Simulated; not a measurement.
# Simulated scanning tunnelling microscopy of Ta(321)

Constant-current images of Ta(321), simulated with PBE, 22 × 8 k-points in the plane, at a sample bias of −1.5 V and +0.7 V. Heights count from the topmost atom.

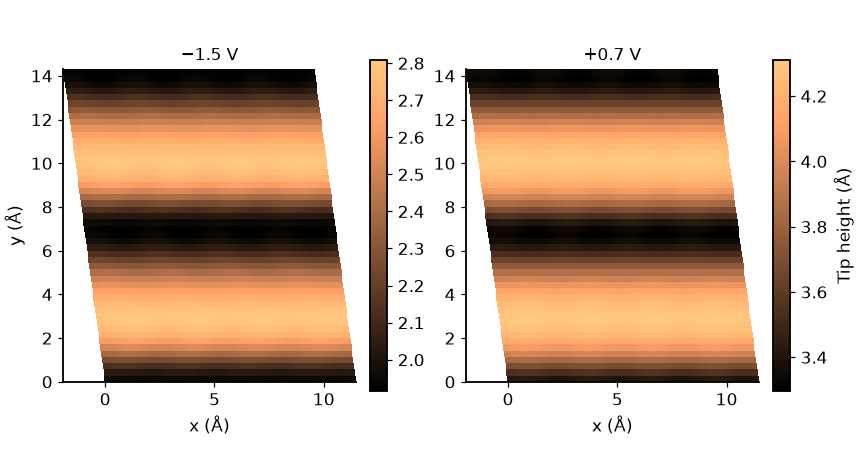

At −1.5 V, where electrons tunnel out of filled states of the sample, the tip stands highest along rows of Ta atoms, the edges of this face's steps, and its height varies by 0.89 Å. At +0.7 V, where electrons tunnel into empty states of the sample, the tip stands highest along rows of Ta atoms, the edges of this face's steps, and its height varies by 1.02 Å. Both polarities show the maximum at the same kind of site. The images rest on the density of states at the tip's centre (Tersoff–Hamann), without a real tip's shape or forces.

Run time: 2.1 min on 4 threads of Intel Xeon Platinum 8488C (Sapphire Rapids), shared host (SCF and DOS, PBE, Ta, 11 atoms, k-mesh 22×8×1, cutoff 420 eV).
